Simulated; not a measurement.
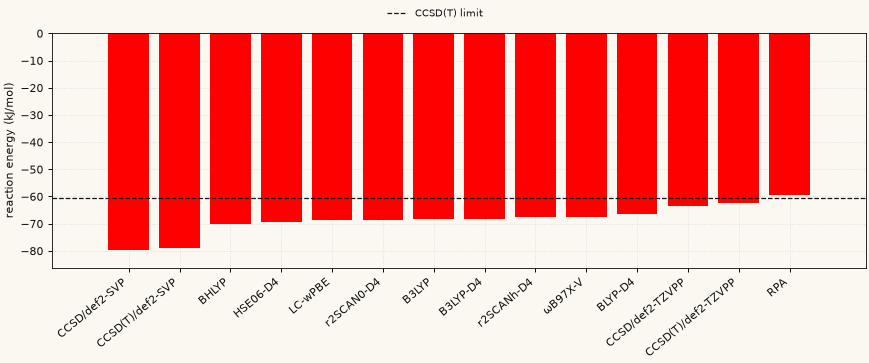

Electronic reaction energy of GeN₂H₄Cl₂ ([NH2][Ge]([NH2])([Cl])[Cl]) + CH₄ClFSi (FC([SiH3])Cl) → GeNH₂Cl₃ ([NH2][Ge]([Cl])([Cl])[Cl]) + CH₆FNSi (NC(F)[SiH3]) (SMILES in brackets) at several levels (functionals in def2-TZVPP unless a basis is named), isolated molecules at PBE0-D4 triple-zeta geometries, minima by their frequencies, no zero-point or thermal terms. The line is frozen-core CCSD(T) at the basis limit (MP2 extrapolated from triple and quadruple zeta, plus CCSD(T) less MP2 in a smaller set). RPA holds a correlation term that converges slowly with the basis, so part of the distance to the limit is basis error. No dispersion term is added to BHLYP, LC-wPBE and B3LYP. The distance of CCSD/def2-SVP, CCSD(T)/def2-SVP, CCSD/def2-TZVPP and CCSD(T)/def2-TZVPP to the limit includes basis error.

**Which level comes closest to the line (CCSD(T) limit), and which misses most?**

Closest RPA (−59.5 kJ/mol), against −60.5 kJ/mol; farthest CCSD/def2-SVP (−79.8 kJ/mol).

**Give the values.**

```csv
level,kJ/mol,less CCSD(T) limit
CCSD/def2-SVP,−79.8,−19.3
CCSD(T)/def2-SVP,−79.0,−18.5
BHLYP,−70.2,−9.7
HSE06-D4,−69.3,−8.9
LC-wPBE,−68.8,−8.4
r2SCAN0-D4,−68.6,−8.2
B3LYP,−68.2,−7.8
B3LYP-D4,−68.2,−7.7
r2SCANh-D4,−67.7,−7.3
ωB97X-V,−67.4,−6.9
BLYP-D4,−66.4,−5.9
CCSD/def2-TZVPP,−63.3,−2.9
CCSD(T)/def2-TZVPP,−62.2,−1.8
RPA,−59.5,1.0
CCSD(T) limit,−60.5,0.0
```

Note: no scalar relativity up to krypton; outer-core shells are correlated without core-valence functions, which makes the correlated values less sure.
